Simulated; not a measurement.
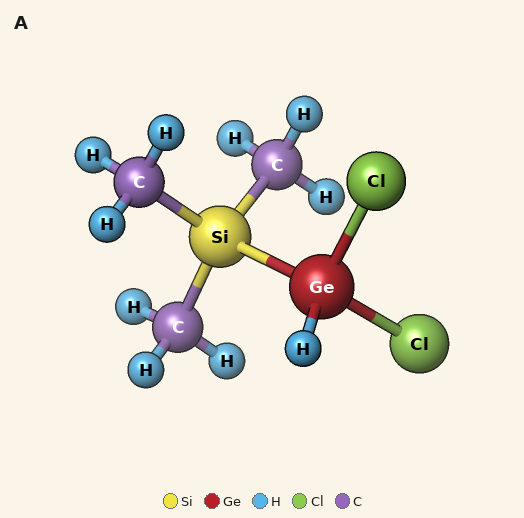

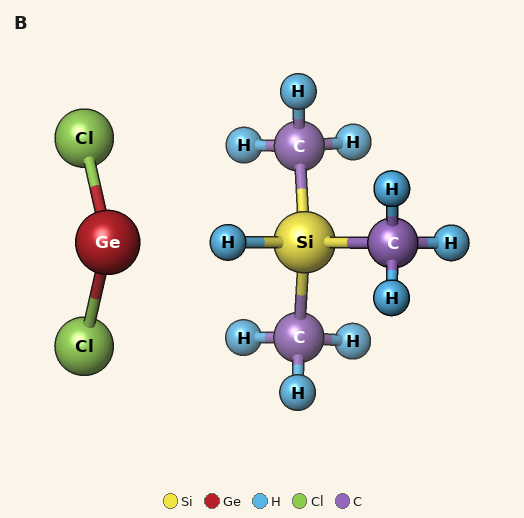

2 stationary structures of one formula. Geometries: PBE0-D4/def2-TZVP. Electronic energies: PBE0-D4/def2-TZVP, without zero-point energy. No frequency run is at hand to confirm each as a minimum. Each is one conformer, not always the lowest.

**Rank them by energy, lowest first.**

A is lowest; B lies 12.2 kcal/mol above it.

Timing: of two timed runs behind this (PBE0-D4/def2-TZVP), the shorter needed 82 s of wall time and the longer 2.5 min, on one NVIDIA H100 GPU, with 2 threads (processor not recorded). Some shared GPUs; development build.
